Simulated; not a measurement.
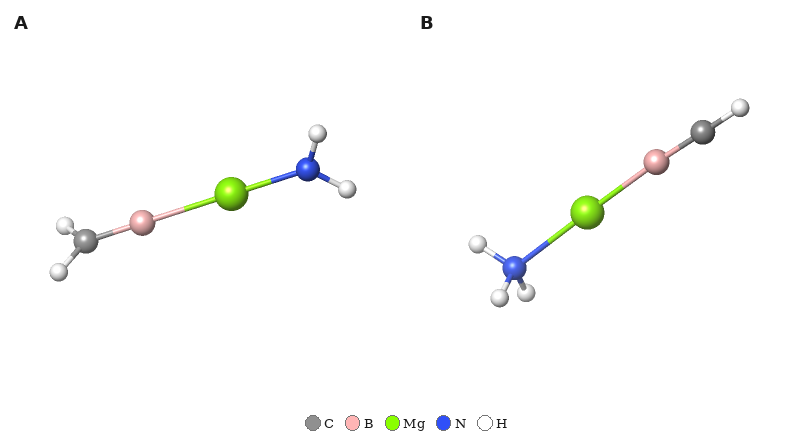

2 stationary structures of one formula. Geometries: PBE-D4/def2-SVP. Electronic energies: PBE-D4/def2-SVP, without zero-point energy. No frequency run is at hand to confirm each as a minimum. Each is one conformer, not always the lowest.

**Which structure is the most stable?**

A is lowest; B lies 1.718 eV above it.

Of two timed runs behind this (inputs of 8 atoms), the shorter took 14 s of wall time and the longer 18 s, on 2 threads of AMD EPYC 7B13. The hosts were shared, so the times are rough. The program was a development build.
